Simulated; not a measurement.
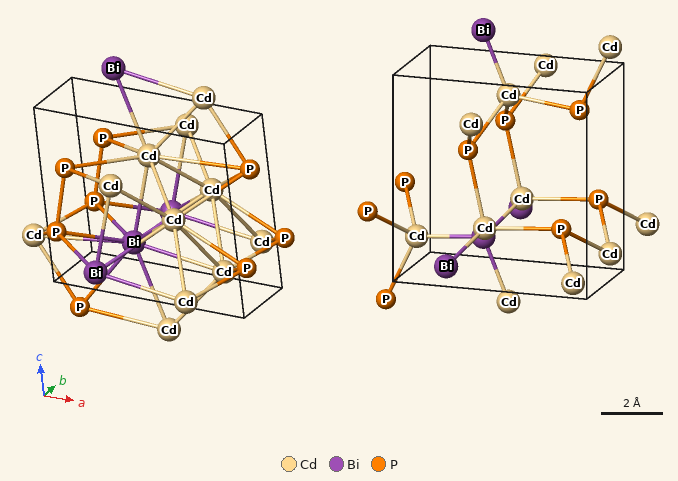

Two geometries of a crystal of Cd$_{3}$BiP$_{3}$ (built on the Zn3PBr3-6 type type), drawn at one scale. One is the start of a relaxation, the other its converged end. The picture is a ball-and-stick view of the cell of the calculation, seen slightly off an axis.

The calculation used DFT, PBEsol, plane waves, PAW. (plane-wave cutoff 420 eV; k-point mesh 4 × 6 × 4; occupations fermi dirac; smearing width 0.03 eV; no spin polarisation; cell and atoms relaxed; force threshold 0.01 eV/Å; at most 120 steps)

Which of the two is the end point?

Answer. The left one is the relaxed one. Over 30 accepted moves (32 points after the start) the energy falls by 10.224 eV per cell of the calculation. Largest force component: 7.3 eV/Å at the start, 0.0044 eV/Å at the end. Pressure: 16.82 GPa at the start and 0.01 GPa at the end. At 2 points the geometry stayed and the basis and grid were re-selected for the new cell (energy shift of 2.5 meV per cell of the calculation at most each time). A P atom moves most relative to the cell: 1.71 Å along −a. Largest moves by element: P 1.71 Å, Cd 1.58 Å, Bi 0.31 Å. Cell: a 6.667 → 6.588 Å (−1.2 %), b 4.049 → 4.137 Å (+2.2 %), c 7.007 → 5.889 Å (−16.0 %), β 90.6° → 103.1°. Volume −17.3 %. Some distances before and after: Cd–P 6.596 → 2.906 Å, P–P 4.182 → 2.198 Å, Bi–Cd 4.952 → 3.029 Å, P–P 4.186 → 2.315 Å. New bonds form, among them: Bi–Cd (4.37 → 3.20 Å), Bi–Cd (4.95 → 3.03 Å), Cd–Cd (3.99 → 2.83 Å), Cd–P (6.60 → 2.91 Å). Bonds break, among them: Cd–P (2.67 → 4.02 Å). Bond angles that change, for instance: Bi–Cd–P 119.5° → 55.9°, Bi–Cd–P 111.6° → 56.7°, Bi–Cd–Bi 123.3° → 79.7°. The space group stays Pm (No. 6).

Cost: the PBEsol relaxation behind this (7 atoms in its input) took 4.4 min of wall time on 4 threads of Arm Neoverse V2, with a peak memory of 0.8 GiB. Command: `dft run input.yaml --threads 4 --pin off --max-ram 4608MiB --backend cpu --events-out ev --progress --plain --runs-dir out`. The host was shared with other jobs. The program was a development build.
